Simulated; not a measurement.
# Transmission: Ru chain with two Si atoms in line

The transmission of a Ru chain with two Si atoms in line, at zero bias (PBE). The grey steps count the channels that the perfect lead has open at each energy, the most that could pass. Both spins are treated alike.

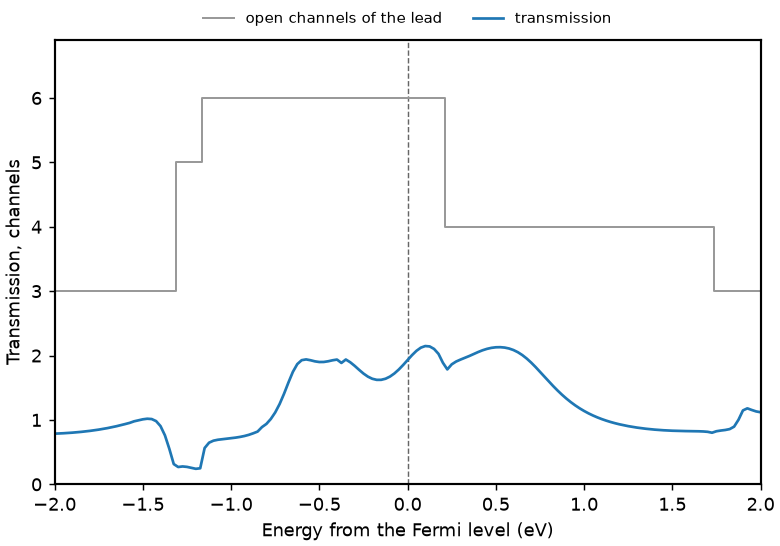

At the Fermi level the lead offers six channels for each spin, of which 1.93 get through. That makes a conductance of 1.93 G₀ (G₀ = 2e²/h). The leads are straight, evenly spaced chains, which a free chain of such atoms needn't be. Between the leads the chain isn't straight: an atom stands 0.7 Å off the axis.

Values given without a source come from calculations.

Measured cost: 2.6 min on 4 threads of Arm Neoverse V1, shared host (SCF and transmission, PBE, SiRu8, 18 atoms, k-mesh 1×1×2, cutoff 420 eV).
